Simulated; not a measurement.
# Zr3SnO8: the cell at several levels of theory, part 3 of 3

The system is Zr3SnO8, cubic fluorite host, a generated structure that needn't be the ground state.

Plane waves. Earlier steps stand in the parts before.

## Step 4: Relaxing with PBEsol

The cell of step 2 is the starting point.

input.yaml

```yaml
crystal:
  lattice:
    - [3.6509471336, -5.1249426588, 0.0]
    - [3.6509471336, 5.1249426588, 0.0]
    - [0.0, 0.0, 3.5966855136]
  atoms:
    - { symbol: Zr, position: [0.0, 0.5, 0.0] }
    - { symbol: O, position: [0.3750070695, 0.1256076265, 0.5] }
    - { symbol: O, position: [0.1256076265, 0.3750070695, 0.5] }
    - { symbol: Sn, position: [0.5, 0.5, 0.5] }
    - { symbol: O, position: [0.8738079392, 0.1261920608, 0.0] }
    - { symbol: O, position: [0.6246287164, 0.3753712836, 0.0] }
    - { symbol: Zr, position: [0.0, 0.0, 0.5] }
    - { symbol: O, position: [0.3753712836, 0.6246287164, 0.0] }
    - { symbol: O, position: [0.1261920608, 0.8738079392, 0.0] }
    - { symbol: Zr, position: [0.5, 0.0, 0.0] }
    - { symbol: O, position: [0.8743923735, 0.6249929305, 0.5] }
    - { symbol: O, position: [0.6249929305, 0.8743923735, 0.5] }
kpoints:
  mp_grid: { grid: [4, 4, 6] }
hamiltonian:
  xc: pbesol
scf:
  occupations: { method: fermi_dirac, width: 0.02 }
relax:
  f_tol: 0.005
  cell: {}
```

Log:

```text
Engine: dft, x86_64-unknown-linux-gnu
Pseudopotentials: kind: paw
Pseudopotential: Zr, paw, valence charge 12, recommended cutoff 420 eV (normal), Zr.paw
Pseudopotential: O, paw, valence charge 6, recommended cutoff 420 eV (normal), O.paw
Pseudopotential: Sn, paw, valence charge 14, recommended cutoff 420 eV (normal), Sn.paw
Functional definition: PBEsol
  exchange = pbesol_x
  correlation = pbesol_c
Crystal: 12 atoms, lattice volume = 134.594 Å³
Basis set: ecut = 420 eV, 2593 PW (Γ), exchange–correlation on 90×90×50 points (8 copies of the dense FFT grid, shifted against one another)
Bands: 61, of which v1, the nominal top of the filled ones, is band 49 counted from 1 (48 counted from 0)
Symmetry: 8 space group operations
Space group: Cmmm (ITA 65), of the structure as read, at distance tolerance 5.1e-5 Å
k-points: 28 of 96
Non-local potential: Zr, projectors of the file, l = 0: 3, l = 1: 2, l = 2: 2, l = 3: 2
Non-local potential: O, projectors of the file, l = 0: 2, l = 1: 2, l = 2: 1
Non-local potential: Sn, projectors of the file, l = 0: 2, l = 1: 2, l = 2: 2, l = 3: 2
PAW form: soft (Blöchl's): semilocal exchange-correlation on the pseudo side does not see the compensation charge
PAW frozen core: Zr, regenerated for the run's functional, and the local potential with it (the file was generated under x = pbe(κ = 0.804, μ = 0.2195149727645171), c = pbe(β = 0.06672455060314922))
PAW frozen core: O, regenerated for the run's functional, and the local potential with it (the file was generated under x = pbe(κ = 0.804, μ = 0.2195149727645171), c = pbe(β = 0.06672455060314922))
PAW frozen core: Sn, regenerated for the run's functional, and the local potential with it (the file was generated under x = pbe(κ = 0.804, μ = 0.2195149727645171), c = pbe(β = 0.06672455060314922))
PAW one-centre angular grid: Zr, 590 points (default); XC on 64 Gauss nodes
PAW one-centre angular grid: O, 110 points (default); XC on 64 Gauss nodes
PAW one-centre angular grid: Sn, 590 points (default); XC on 64 Gauss nodes
Initial density: superposition of atomic densities (neutral atoms: chi_scale 0, normalization atom), corrected by the library's trained network
Initial wavefunctions: pseudopotential atomic-orbital guess
Functional: x = pbesol(κ = 0.804, μ = 0.12345679012345678), c = pbesol(β = 0.046)
SCF iter   1: F=—  HF=-22837.533429 eV  |F-HF|=—  |Δ(HF+E_count)|=         —  Δρ=1.60e-2  dr2=2.75e-1  ethr=1.77e-3  ⟨swp⟩=6.0  Hψ=6167  notcnv=0  defer=1
preconditioner: auto → Resta (q_TF=auto, 2.588 Å⁻¹)  ε∞=4.4  [insulator: Δε(μ)=1.904 eV  Ē_g=16.662 eV  σ=0.020 eV  W_gap=1.00  n_scr=36 (ndim 8)  ℏωp=30.7 eV  f_vac=0.029  D(μ)=0.00/eV (n_scr^D=0)  ε∞_Penn≈4.4]
SCF iter   2: F=—  HF=-22837.466176 eV  |F-HF|=—  |Δ(HF+E_count)|=   6.73e-2  Δρ=3.86e-3  dr2=1.54e-2  ethr=2.80e-4  ⟨swp⟩=2.0  Hψ=2942  notcnv=0  defer=140
SCF iter   3: F=—  HF=-22837.463089 eV  |F-HF|=—  |Δ(HF+E_count)|=   3.09e-3  Δρ=1.72e-3  dr2=3.19e-3  ethr=1.58e-5  ⟨swp⟩=2.0  Hψ=2491  notcnv=0  defer=140
SCF iter   4: F=—  HF=-22837.462743 eV  |F-HF|=—  |Δ(HF+E_count)|=   3.46e-4  Δρ=5.69e-4  dr2=4.09e-4  ethr=3.25e-6  ⟨swp⟩=2.6  Hψ=2941  notcnv=0  defer=140
SCF iter   5: F=—  HF=-22837.462493 eV  |F-HF|=—  |Δ(HF+E_count)|=   2.50e-4  Δρ=2.50e-4  dr2=7.90e-5  ethr=4.17e-7  ⟨swp⟩=2.0  Hψ=2434  notcnv=0  defer=140
SCF iter   6: F=—  HF=-22837.462732 eV  |F-HF|=—  |Δ(HF+E_count)|=   2.38e-4  Δρ=6.02e-5  dr2=5.62e-6  ethr=8.06e-8  ⟨swp⟩=2.0  Hψ=2449  notcnv=0  defer=140
SCF iter   7: F=—  HF=-22837.462738 eV  |F-HF|=—  |Δ(HF+E_count)|=   6.27e-6  Δρ=4.25e-5  dr2=2.10e-6  ethr=5.74e-9  ⟨swp⟩=2.0  Hψ=2445  notcnv=0  defer=140
SCF iter   8: F=—  HF=-22837.462738 eV  |F-HF|=—  |Δ(HF+E_count)|=   1.71e-7  Δρ=1.61e-5  dr2=2.81e-7  ethr=2.14e-9  ⟨swp⟩=2.0  Hψ=2459  notcnv=0  defer=140
SCF iter   9: F=-22837.462738 eV  HF=-22837.462738 eV  |F-HF|=8.77e-9  |Δ(HF+E_count)|=   9.23e-8  Δρ=3.53e-6  dr2=1.29e-8  ethr=1.02e-10  ⟨swp⟩=4.5  Hψ=5246  notcnv=0
SCF 1 converged in 9 iterations: F = -22837.462738 eV  dr2 = 1.29e-8
relax step   1: F+E_penalty+E_count = -22837.46273819 eV  Δ(F+E_penalty+E_count) = +0.000e0 eV  max|allowed force component| = 1.036e-2 eV/Å  Δτ_max = 0.0000 Å  P = -7.078 GPa  Ω = 134.594 Å³  (9 SCF iters, dr2 threshold 1.00e-7 eV, accepted)
Crystal: 12 atoms, lattice volume = 129.680 Å³
Basis set: ecut = 420 eV, 2511 PW (Γ), exchange–correlation on 90×90×50 points (8 copies of the dense FFT grid, shifted against one another)
Initial density: handed on by an earlier stage of this run
Initial wavefunctions: those handed on with the density
iter 1 solved again at ethr=4.96e-5 eV; its pass at ethr=3.10e-3 eV (dr2=4.86e-2 eV) is discarded
SCF iter   1: F=—  HF=-22837.587612 eV  |F-HF|=—  |Δ(HF+E_count)|=         —  Δρ=6.17e-3  dr2=4.90e-2  ethr=4.96e-5  ⟨swp⟩=2.9  Hψ=8587  notcnv=0
preconditioner: auto → Resta (q_TF=auto, 2.604 Å⁻¹)  ε∞=4.4  [insulator: Δε(μ)=2.215 eV  Ē_g=16.994 eV  σ=0.020 eV  W_gap=1.00  n_scr=36 (ndim 8)  ℏωp=31.3 eV  f_vac=0.018  D(μ)=0.00/eV (n_scr^D=0)  ε∞_Penn≈4.4]
SCF iter   2: F=—  HF=-22837.575157 eV  |F-HF|=—  |Δ(HF+E_count)|=   1.25e-2  Δρ=1.85e-3  dr2=7.55e-3  ethr=4.96e-5  ⟨swp⟩=2.1  Hψ=2807  notcnv=0
SCF iter   3: F=—  HF=-22837.573798 eV  |F-HF|=—  |Δ(HF+E_count)|=   1.36e-3  Δρ=9.43e-4  dr2=1.92e-3  ethr=7.71e-6  ⟨swp⟩=2.1  Hψ=2626  notcnv=0
SCF iter   4: F=—  HF=-22837.573297 eV  |F-HF|=—  |Δ(HF+E_count)|=   5.01e-4  Δρ=3.43e-4  dr2=1.58e-4  ethr=1.96e-6  ⟨swp⟩=2.0  Hψ=2416  notcnv=0
SCF iter   5: F=—  HF=-22837.573590 eV  |F-HF|=—  |Δ(HF+E_count)|=   2.93e-4  Δρ=2.89e-4  dr2=9.46e-5  ethr=1.61e-7  ⟨swp⟩=2.0  Hψ=2601  notcnv=0
SCF iter   6: F=—  HF=-22837.573585 eV  |F-HF|=—  |Δ(HF+E_count)|=   5.83e-6  Δρ=4.55e-5  dr2=2.08e-6  ethr=9.65e-8  ⟨swp⟩=2.0  Hψ=2473  notcnv=0
SCF iter   7: F=-22837.573587 eV  HF=-22837.573588 eV  |F-HF|=5.71e-7  |Δ(HF+E_count)|=   2.94e-6  Δρ=2.73e-5  dr2=7.60e-7  ethr=1.22e-9  ⟨swp⟩=5.0  Hψ=5665  notcnv=0
SCF 2 converged in 7 iterations: F = -22837.573587 eV  dr2 = 7.60e-7
relax step   2: F+E_penalty+E_count = -22837.57358698 eV  Δ(F+E_penalty+E_count) = -1.108e-1 eV  max|allowed force component| = 9.196e-2 eV/Å  Δτ_max = 0.0019 Å  P = +1.768 GPa  Ω = 129.680 Å³  energy of the carried Pulay correction = +2.529e-2 eV  (7 SCF iters, dr2 threshold 1.20e-6 eV, accepted)
Crystal: 12 atoms, lattice volume = 130.609 Å³
Basis set: ecut = 420 eV, 2515 PW (Γ), exchange–correlation on 90×90×50 points (8 copies of the dense FFT grid, shifted against one another)
iter 1 solved again at ethr=2.46e-6 eV; its pass at ethr=3.10e-3 eV (dr2=2.41e-3 eV) is discarded
SCF iter   1: F=—  HF=-22837.574713 eV  |F-HF|=—  |Δ(HF+E_count)|=         —  Δρ=1.23e-3  dr2=2.29e-3  ethr=2.46e-6  ⟨swp⟩=2.1  Hψ=8398  notcnv=0
preconditioner: auto → Resta (q_TF=auto, 2.601 Å⁻¹)  ε∞=4.4  [insulator: Δε(μ)=2.141 eV  Ē_g=16.942 eV  σ=0.020 eV  W_gap=1.00  n_scr=36 (ndim 8)  ℏωp=31.2 eV  f_vac=0.024  D(μ)=0.00/eV (n_scr^D=0)  ε∞_Penn≈4.4]
SCF iter   2: F=—  HF=-22837.574319 eV  |F-HF|=—  |Δ(HF+E_count)|=   3.95e-4  Δρ=4.04e-4  dr2=3.90e-4  ethr=2.33e-6  ⟨swp⟩=2.0  Hψ=2416  notcnv=0
SCF iter   3: F=—  HF=-22837.574290 eV  |F-HF|=—  |Δ(HF+E_count)|=   2.89e-5  Δρ=2.01e-4  dr2=8.84e-5  ethr=3.98e-7  ⟨swp⟩=2.0  Hψ=2216  notcnv=0
SCF iter   4: F=—  HF=-22837.574280 eV  |F-HF|=—  |Δ(HF+E_count)|=   1.02e-5  Δρ=7.51e-5  dr2=7.58e-6  ethr=9.02e-8  ⟨swp⟩=2.0  Hψ=2372  notcnv=0
SCF iter   5: F=—  HF=-22837.574283 eV  |F-HF|=—  |Δ(HF+E_count)|=   3.04e-6  Δρ=5.54e-5  dr2=3.62e-6  ethr=1.22e-9  ⟨swp⟩=5.0  Hψ=5960  notcnv=0
SCF iter   6: F=-22837.574283 eV  HF=-22837.574283 eV  |F-HF|=9.37e-8  |Δ(HF+E_count)|=   8.72e-8  Δρ=1.06e-5  dr2=1.19e-7  ethr=1.22e-9  ⟨swp⟩=3.1  Hψ=6290  notcnv=0
SCF 3 converged in 6 iterations: F = -22837.574283 eV  dr2 = 1.19e-7
relax step   3: F+E_penalty+E_count = -22837.57428282 eV  Δ(F+E_penalty+E_count) = -6.958e-4 eV  max|allowed force component| = 1.510e-2 eV/Å  Δτ_max = 0.0048 Å  P = -0.077 GPa  Ω = 130.609 Å³  energy of the carried Pulay correction = +2.044e-2 eV  (6 SCF iters, dr2 threshold 1.20e-6 eV, accepted)
[... 9 lines left out ...]
relax step   4: F+E_penalty+E_count = -22837.57446632 eV  Δ(F+E_penalty+E_count) = -1.835e-4 eV  max|allowed force component| = 2.818e-3 eV/Å  Δτ_max = 0.0008 Å  P = -0.011 GPa  Ω = 130.577 Å³  energy of the carried Pulay correction = +2.061e-2 eV  (4 SCF iters, dr2 threshold 3.16e-8 eV, accepted)
[... 8 lines left out ...]
relax step   5: F+E_penalty+E_count = -22837.57451365 eV  Δ(F+E_penalty+E_count) = -4.733e-5 eV  max|allowed force component| = 2.343e-4 eV/Å  Δτ_max = 0.0001 Å  P = -0.001 GPa  Ω = 130.571 Å³  energy of the carried Pulay correction = +2.064e-2 eV  (4 SCF iters, dr2 threshold 3.49e-8 eV, accepted)
[... 10 lines left out ...]
relax step   6: F+E_penalty+E_count = -22837.55692131 eV  Δ(F+E_penalty+E_count) = +1.759e-2 eV  max|allowed force component| = 5.963e-4 eV/Å  Δτ_max = 0.0000 Å  P = -0.228 GPa  Ω = 130.571 Å³  stress off target by 2.30e-1 GPa  SCF on the basis re-selected at this cell (its energy is not comparable with the rows above)  (6 SCF iters)
[... 10 lines left out ...]
relax step   7: F+E_penalty+E_count = -22837.55762835 eV  Δ(F+E_penalty+E_count) = -7.070e-4 eV  max|allowed force component| = 3.353e-4 eV/Å  Δτ_max = 0.0001 Å  P = -0.003 GPa  Ω = 130.452 Å³  energy of the carried Pulay correction = +6.211e-4 eV  (4 SCF iters, dr2 threshold 1.33e-7 eV, accepted)
iter 1 solved again at ethr=6.10e-8 eV; its pass at ethr=3.10e-3 eV (dr2=5.97e-5 eV) is discarded
SCF iter   1: F=—  HF=-22837.556980 eV  |F-HF|=—  |Δ(HF+E_count)|=         —  Δρ=1.14e-5  dr2=1.08e-7  ethr=6.10e-8  ⟨swp⟩=3.9  Hψ=11308  notcnv=0
preconditioner: auto → Resta (q_TF=auto, 2.601 Å⁻¹)  ε∞=4.4  [insulator: Δε(μ)=2.154 eV  Ē_g=16.949 eV  σ=0.020 eV  W_gap=1.00  n_scr=36 (ndim 8)  ℏωp=31.2 eV  f_vac=0.024  D(μ)=0.00/eV (n_scr^D=0)  ε∞_Penn≈4.4]
SCF iter   2: F=—  HF=-22837.557209 eV  |F-HF|=—  |Δ(HF+E_count)|=   2.29e-4  Δρ=5.81e-6  dr2=4.58e-8  ethr=1.11e-10  ⟨swp⟩=2.9  Hψ=3480  notcnv=0
SCF iter   3: F=—  HF=-22837.557209 eV  |F-HF|=—  |Δ(HF+E_count)|=   2.44e-8  Δρ=3.68e-6  dr2=1.57e-8  ethr=4.67e-11  ⟨swp⟩=2.0  Hψ=2407  notcnv=0
SCF iter   4: F=—  HF=-22837.557209 eV  |F-HF|=—  |Δ(HF+E_count)|=   2.31e-9  Δρ=1.42e-6  dr2=2.17e-9  ethr=1.61e-11  ⟨swp⟩=2.0  Hψ=2489  notcnv=0
SCF iter   5: F=—  HF=-22837.557209 eV  |F-HF|=—  |Δ(HF+E_count)|=  8.51e-10  Δρ=7.30e-7  dr2=3.77e-10  ethr=2.22e-12  ⟨swp⟩=2.0  Hψ=2453  notcnv=0
SCF iter   6: F=-22837.557209 eV  HF=-22837.557209 eV  |F-HF|=5.82e-11  |Δ(HF+E_count)|=  2.29e-10  Δρ=3.06e-7  dr2=9.16e-11  ethr=1.00e-12  ⟨swp⟩=5.5  Hψ=6022  notcnv=0
SCF 8 converged in 6 iterations: F = -22837.557209 eV  dr2 = 9.16e-11
relax step   8: F+E_penalty+E_count = -22837.55720925 eV  Δ(F+E_penalty+E_count) = +4.191e-4 eV  max|allowed force component| = 2.888e-4 eV/Å  Δτ_max = 0.0000 Å  P = -0.007 GPa  Ω = 130.452 Å³  stress off target by 9.87e-3 GPa  SCF on the basis re-selected at this cell (its energy is not comparable with the rows above)  (6 SCF iters)
basis re-selected at this cell: Δ(F+E_penalty+E_count) = +4.191e-4 eV, ΔP = -0.004 GPa vs the last step (what re-selecting the basis moved, of the pressure what is left beyond the Pulay correction that the steps carried, after the strain that the cell walked since its last selection, with what the two solves' SCF thresholds leave and, on support functions, any second-order correction that the steps lacked; it is no measure of the basis error at this ecutwfc). This SCF's stress stands 9.87e-3 GPa from its target on what of the cell is left free (relax.cell.stress_tol is 5.00e-2 GPa) and its largest allowed force component is 2.89e-4 eV/Å (relax.f_tol is 5.00e-3 eV/Å): within both
SCF converged after 6 iterations
Free energy (F): -22837.557209 eV
Harris-Foulkes:  -22837.557209 eV  (|F-HF|=5.82e-11)
Internal energy: -22837.557209 eV  (E = F + TS)
E sigma→0 (E₀):  -22837.557209 eV
Fermi energy:    13.108650 eV
--- Per-component energies (eV) ---
  E_band       = -187.604696
  E_kinetic    = 2602.353197
  E_local      = -4600.392279  (includes V_loc(G=0)·N_el)
  E_nonlocal   = 589.803242
  E_hartree    = 1771.290156
  E_xc         = -1449.326255
  E_vxc        = -1424.817879  (∫ρ·V_xc dr)
  E_paw        = -13991.540636  (= ΣΔE_a)
  E_vpaw       = -897.151446  (= ΣTr[D̂ρ^β])
  E_aug_tail   = 0.019956  (compensation charges beyond the density's cutoff)
  E_ewald      = -7760.828893
  E_core_change = 1.064304  (= ΣΔE_core)
  E_smearing   = -0.000000  (= −TS)
  E_closure    = -0.000000  (closes the sum)
  Σ components = -22837.557209   (vs F -22837.557209, Δ=0.00e0)
--- Forces (eV/Å), atoms counted from 1 ---
  atom   1  Zr     0.00000000     0.00000000     0.00000000
  atom   2  O      0.00028881     0.00001032    -0.00000000
  atom   3  O      0.00028881    -0.00001032    -0.00000000
  atom   4  Sn     0.00000000     0.00000000     0.00000000
  atom   5  O      0.00000000    -0.00015697     0.00000000
  atom   6  O     -0.00000000     0.00028066    -0.00000000
  atom   7  Zr     0.00000000     0.00000000     0.00000000
  atom   8  O      0.00000000    -0.00028066     0.00000000
  atom   9  O     -0.00000000     0.00015697    -0.00000000
  atom  10  Zr     0.00000000     0.00000000    -0.00000000
  atom  11  O     -0.00028881     0.00001032     0.00000000
  atom  12  O     -0.00028881    -0.00001032     0.00000000
  max |Σ_I F_I| component: 2.78e-17 eV/Å
--- Stress (GPa, compression-positive) ---
       -0.009869      -0.000000      -0.000000
       -0.000000      -0.005907      -0.000000
       -0.000000      -0.000000      -0.004584
  P = ⅓ Tr σ = -0.0068 GPa (-0.068 kbar)
--- Band table (eV; the first three rows and the last of 28) ---
  k-point 0: bands = ["-35.9275", "-35.8139", "-35.8035", "-14.5380", "-14.2978", "-14.1757", "-13.9432", "-13.8505", "-13.8092", "-13.7916", "-13.7898", "-13.7776", "-8.5608", "-8.4340", "-8.2244", "-8.1738", "-8.1289", "-6.6155", "-5.3393", "-4.7899", "-4.5918", "-4.3467", "-4.3043", "-3.9923", "-3.5211", "5.0720", "6.9208", "6.9957", "7.0022", "7.7315", "7.8543", "7.8774", "7.9096", "8.1133", "8.6241", "8.8131", "8.9729", "9.1610", "9.5240", "9.7521", "9.8729", "10.2380", "10.4141", "11.0126", "11.0648", "11.3560", "11.3593", "11.4058", "12.0128", "14.3567", "15.5243", "15.5634", "16.0628", "16.3612", "16.4792", "16.6392", "18.0166", "18.6975", "19.0609", "19.8106", "20.0149"]
  k-point 1: bands = ["-35.9216", "-35.8105", "-35.7989", "-14.4739", "-14.2544", "-14.1598", "-14.0548", "-13.9127", "-13.9106", "-13.8476", "-13.8311", "-13.7977", "-8.4895", "-8.4167", "-8.3126", "-8.1671", "-8.1376", "-6.3848", "-5.1608", "-4.5806", "-4.4968", "-4.4707", "-4.3438", "-4.1016", "-3.6258", "5.0908", "6.8342", "7.1862", "7.2059", "7.2763", "7.4610", "7.7371", "8.0597", "8.1797", "8.2547", "8.7407", "8.9113", "9.6917", "9.7527", "10.0570", "10.1924", "10.3919", "10.6481", "10.6737", "10.8597", "10.9778", "11.1362", "11.4351", "11.9052", "14.7847", "15.8062", "15.8198", "16.1712", "16.3146", "16.4474", "16.9468", "18.0900", "18.7435", "18.7439", "19.3725", "19.4904"]
  k-point 2: bands = ["-35.9097", "-35.8038", "-35.7896", "-14.3188", "-14.2653", "-14.1607", "-14.1526", "-14.1413", "-14.1228", "-13.9054", "-13.8666", "-13.8027", "-8.4722", "-8.3874", "-8.3486", "-8.1550", "-8.1491", "-5.8573", "-4.8086", "-4.7134", "-4.5223", "-4.4862", "-4.3338", "-4.1605", "-3.6207", "4.8098", "6.4597", "6.5268", "7.4340", "7.5911", "7.5963", "7.8383", "8.1037", "8.1191", "8.5284", "8.8292", "9.1614", "9.5051", "9.5627", "9.8473", "10.0631", "10.1578", "10.5855", "10.9412", "11.2194", "11.2266", "11.3045", "11.4235", "11.7245", "15.4702", "16.0382", "16.0658", "16.2479", "16.4222", "16.6147", "17.0637", "18.0544", "18.4359", "18.7552", "18.8443", "18.9455"]
  k-point 27: bands = ["-35.9037", "-35.8004", "-35.7850", "-14.5677", "-14.4055", "-14.3939", "-14.1158", "-13.9242", "-13.9241", "-13.8957", "-13.8709", "-13.7974", "-8.6166", "-8.4113", "-8.2998", "-8.1672", "-8.1369", "-5.2376", "-5.1623", "-4.8481", "-4.4015", "-4.3742", "-4.0815", "-4.0728", "-4.0067", "4.1151", "6.2486", "7.1792", "7.8709", "7.9034", "7.9348", "7.9735", "8.0671", "8.3258", "8.3835", "8.8474", "9.1842", "9.2692", "9.5094", "9.8162", "10.1556", "10.2369", "10.3204", "10.4885", "10.8932", "10.9525", "11.3532", "12.0008", "12.0255", "14.1795", "15.7813", "16.1437", "16.2244", "16.4189", "16.6317", "18.0010", "18.3844", "18.5167", "18.5913", "18.9060", "19.4001"]
--- Relaxed structure (6 steps of the walk, 6 accepted, 2 SCFs on fresh bases) ---
  F+E_penalty+E_count = -22837.55720925 eV   max|allowed force component| = 2.888e-4 eV/Å   (the final SCF, on the basis selected at the relaxed cell)
  cell:  # Å, volume = 130.4522 Å³
    - [3.6129954058373697, -5.072032289238044, 0.0]
    - [3.6129954058373697, 5.072032289238044, 0.0]
    - [0.0, 0.0, 3.559359987187072]
  atoms:
    - { symbol: Zr, position: [0.0, 0.5, 0.0] }
    - { symbol: O, position: [0.3751428930639088, 0.1260926835398761, 0.5000000000000001] }
    - { symbol: O, position: [0.1260926835398761, 0.3751428930639088, 0.5000000000000001] }
    - { symbol: Sn, position: [0.5, 0.5, 0.5000000000000001] }
    - { symbol: O, position: [0.8737133144022663, 0.1262866855977337, 0.0] }
    - { symbol: O, position: [0.6244092109336928, 0.37559078906630705, 0.0] }
    - { symbol: Zr, position: [6.813658419759078e-21, 1.2983983722786944e-20, 0.5000000000000001] }
    - { symbol: O, position: [0.37559078906630705, 0.6244092109336928, 0.0] }
    - { symbol: O, position: [0.1262866855977337, 0.8737133144022663, 0.0] }
    - { symbol: Zr, position: [0.5, 0.0, 0.0] }
    - { symbol: O, position: [0.8739073164601239, 0.6248571069360911, 0.5000000000000001] }
    - { symbol: O, position: [0.6248571069360911, 0.8739073164601239, 0.5000000000000001] }
```

Wall time 22 s (1 × NVIDIA H100 80GB HBM3 with 2 threads of AMD EPYC 7R13 (Zen 3), shared host); peak host memory 1.3 GiB.

Step by step:

| step | energy change (meV/atom) | largest force (eV/Å) | pressure (GPa) | volume (Å³/atom) |
| --- | --- | --- | --- | --- |
| 1 | 0.0 | 0.0104 | -7.08 | 11.216 |
| 2 | -9.2 | 0.0920 | 1.77 | 10.807 |
| 3 | -9.3 | 0.0151 | -0.08 | 10.884 |
| 4 | -9.3 | 0.0028 | -0.01 | 10.881 |
| 5 | -9.3 | 0.0002 | 0.00 | 10.881 |
| 6 | -7.8 | 0.0006 | -0.23 | 10.881 |
| 7 | -7.9 | 0.0003 | 0.00 | 10.871 |
| 8 | -7.9 | 0.0003 | -0.01 | 10.871 |

Step 6 solves the same cell on a plane-wave basis chosen anew, so the energy can jump there without a move.

The table lists every geometry solved, with passes on a fresh basis, whose energies don't compare exactly with the rows above.

|  | before | after | change |
| --- | --- | --- | --- |
| a (Å) | 7.302 | 7.226 | -1.04 % |
| b (Å) | 10.250 | 10.144 | -1.03 % |
| c (Å) | 3.597 | 3.559 | -1.04 % |
| volume (Å³/atom) | 11.216 | 10.871 | -3.08 % |
| shortest distance (Å) | 2.206 | 2.182 | -1.09 % |
| space group | Cmmm | Cmmm | same |

## Step 5: All levels compared

What follows sums up all 3 parts.

| level | a (Å) | b (Å) | c (Å) | volume (Å³/atom) | space group | SCF geometries |
| --- | --- | --- | --- | --- | --- | --- |
| PBE | 7.302 | 10.250 | 3.597 | 11.216 | Cmmm | 9 |
| r2SCAN | 7.237 | 10.175 | 3.575 | 10.967 | Cmmm | 6 |
| PBEsol | 7.226 | 10.144 | 3.559 | 10.871 | Cmmm | 8 |

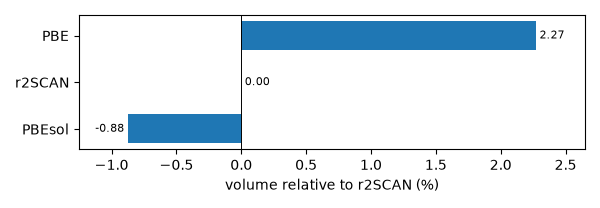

Relaxed volume of each level against r2SCAN.

What this shows: From the start to the first minimum the volume moved by +13.8 %. The volume runs from PBEsol (least) to PBE (most), a spread of 3.2 %, or 1.0 % in length if all axes shared it alike.
